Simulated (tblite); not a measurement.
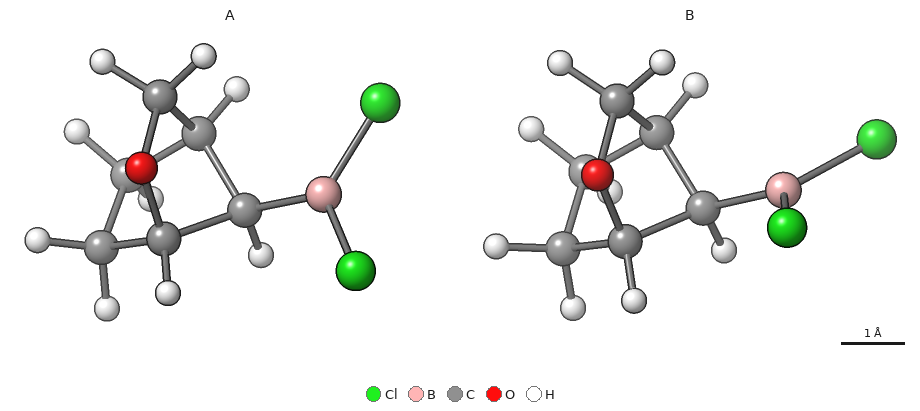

Two geometries of C₆H₉BCl₂O, drawn at one scale. One is the start of a relaxation, the other its converged end. The picture is a ball-and-stick view, seen at a tilt.

These are results of tblite, GFN2-xTB geometry optimisation, gas phase, not measurements. 

> Which one is relaxed?

Structure A is the relaxed one. The atom that moves furthest after the best rigid fit is a Cl atom (1.06 Å). Largest moves by element: Cl 1.06 Å, H 0.21 Å, O 0.13 Å, C 0.12 Å, B 0.07 Å. Some distances before and after: B–Cl 1.853 → 1.715 Å, C–C 1.501 → 1.540 Å, C–H 1.126 → 1.094 Å, C–C 1.523 → 1.546 Å. Among the angles between lasting bonds that change: O–C–H 112.6° → 108.4°, C–C–H 115.0° → 117.7°, C–C–H 112.0° → 109.7°. Groups turn about B–C by about 45°. After 84 geometry steps the energy has fallen by 0.482 eV.

The GFN2-xTB geometry optimisation behind this (19 atoms in its input) took 1.4 s of wall time on one thread of Arm Neoverse N1, with a peak memory of 0.18 GiB. The host was shared, so the time is rough.
